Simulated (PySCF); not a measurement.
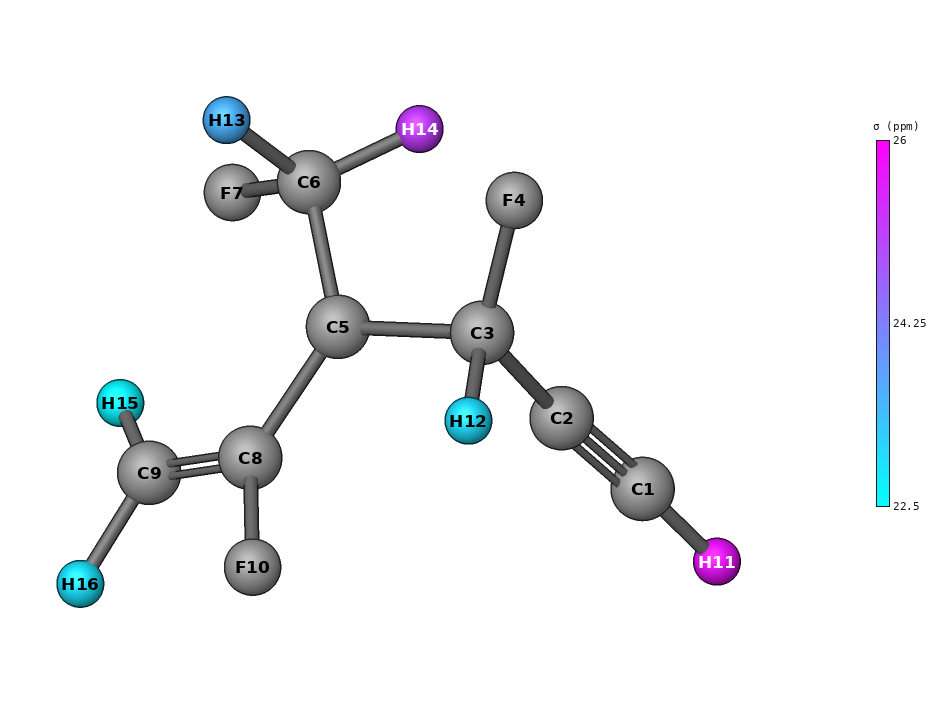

Atoms are coloured by their isotropic NMR shieldings (H only, the others grey). The species has charge +1 and is a spin singlet. Geometry: a frame of a GFN2-xTB molecular-dynamics simulation, not a minimum. Method: GIAO PBE0/pcSseg-1 NMR shielding, non-relativistic, gas phase (PySCF 2.14.0).

**Which H atom is the most shielded (lowest chemical shift)?**

H11 (25.73 ppm).

**Which H atom is the least shielded (highest chemical shift)?**

H15 (22.65 ppm).

**How wide is the range of H shifts?**

3.08 ppm.

List the isotropic NMR shieldings of the H atoms.

| atom | σ (ppm) |
| --- | --- |
| H11 | 25.73 |
| H12 | 22.94 |
| H13 | 23.55 |
| H14 | 25.17 |
| H15 | 22.65 |
| H16 | 22.88 |

Time and hardware: the PBE0/pcSseg-1 NMR shielding run behind this (16 atoms in its input) took 82 s of wall time on one thread (processor not recorded).
